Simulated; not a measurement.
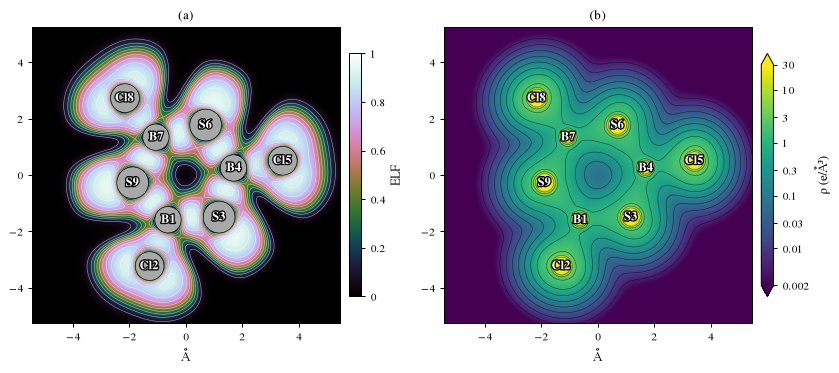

Figure. B$_{3}$Cl$_{3}$S$_{3}$. (a) electron localisation function; (b) total electron density on the molecular plane. Grey discs cover the atomic cores in the ELF map.

Geometry: PBE-D4/def2-SVP.

Computed with an electronic-structure code, RKS PBE0-D4/def2-TZVP.

```xyz
9

B    -1.6002    0.4190   -0.4321
Cl   -3.2526    0.8518   -0.8785
S    -1.0080   -1.1425   -1.1437
B     0.6956   -1.4443   -0.5942
Cl    1.4138   -2.9358   -1.2078
S     1.7833   -0.4669    0.4814
B     0.9046    1.0253    1.0264
Cl    1.8386    2.0841    2.0862
S    -0.7751    1.6094    0.6622
```

### Interpret the plot.

- The plane passes through B, Cl and S nuclei.
- B–Cl (1.77 Å): ρ is about 1.3 e/Å³ halfway; the ELF peaks at about 0.90 between the atoms, as expected for a polar covalent bond.
- B–S (1.82 Å): ρ at the midpoint is about 1.2 e/Å³; the ELF peaks at about 0.95 between the atoms (localised, covalent bonding).
- The ELF also peaks beside Cl2, S3, S9, Cl5, Cl8 and S6, away from the bonds: lone-pair regions.

Cost: the PBE0-D4/def2-TZVP single point behind this (9 atoms in its input) took 6.5 s of wall time on one NVIDIA H100 GPU, with 2 threads of AMD EPYC 7R13. The host and GPU were shared, so the time is rough. The program was a development build.
